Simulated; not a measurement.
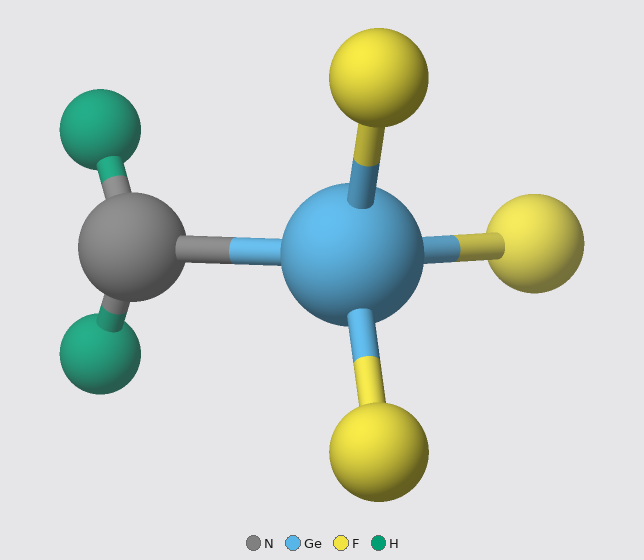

Starting geometry of the run.

Input file:

```yaml
crystal:
  periodic: [false, false, false]
  atoms:
    - {symbol: N, position_ang: [-0.377838, 0.531272, 0.965538]}
    - {symbol: Ge, position_ang: [0.147284, -0.409897, -0.456477]}
    - {symbol: F, position_ang: [1.156382, -1.692887, 0.035283]}
    - {symbol: F, position_ang: [-1.210924, -1.048768, -1.264750]}
    - {symbol: F, position_ang: [1.035808, 0.419209, -1.663143]}
    - {symbol: H, position_ang: [-1.053783, 1.257983, 0.780189]}
    - {symbol: H, position_ang: [0.364272, 0.874988, 1.557560]}
basis:
  gaussian: {orbitals: def2-SVP}
hamiltonian: {xc: {name: revPBE}}
md: {timestep: 0.5 fs, n_steps: 20, ensemble: nvt_langevin, temperature: 1500, initial_velocities: maxwell_boltzmann, friction: 0.01, seed: 314}
```

Command:

```sh
dft run in.yaml --threads 4 --pin off --events-out ev --progress --plain --max-ram 10444MiB
```

What the program printed (its end):

```
mean field -66171.51814422 eV, -2431.7584391342 hartree, gradient 2.2e-5 eV, S^2 0.000000; 1 other end points of the search recorded, 0 dependent functions left out
the calculation of the forces begins
reference -66171.51818005 eV, -2431.7584404509 hartree; 34, 34 occupied and 64, 64 virtual orbitals, 1083 factors
md step    20: t =    10.00 fs  T =   684.6 K  F+E_penalty+E_count = -66171.51814422 eV  E_kin = 0.619401 eV  (28 SCF iters)
Total energy: -66171.51818005 eV, -2431.7584404509 hartree
Atom 0 at    -0.240769     0.473442     1.020867 Å, force    -2.843503     0.199584     0.375570 eV/Å
Atom 1 at     0.141428    -0.377730    -0.430353 Å, force    -0.039424    -4.454775    -1.365589 eV/Å
Atom 2 at     1.153728    -1.717033     0.050185 Å, force    -0.100702    -0.211871    -0.096565 eV/Å
Atom 3 at    -1.228591    -1.025351    -1.419438 Å, force     0.831172     0.673416     1.351870 eV/Å
Atom 4 at     1.014295     0.311178    -1.672317 Å, force     1.510258     1.578444    -1.965942 eV/Å
Atom 5 at    -0.918926     1.034303     0.498536 Å, force    -1.288005     0.977276     0.850758 eV/Å
Atom 6 at     0.342578     1.165718     1.397744 Å, force     1.930205     1.237926     0.849898 eV/Å
Dipole moment:    -0.113687     0.726598     0.402927 e Å
```

The calculation finished and met its thresholds.

Cost: the run behind this (7 atoms in its input) needed 19 s of wall time on 4 threads of Arm Neoverse V1. The host was shared with other jobs. The program was a development build.
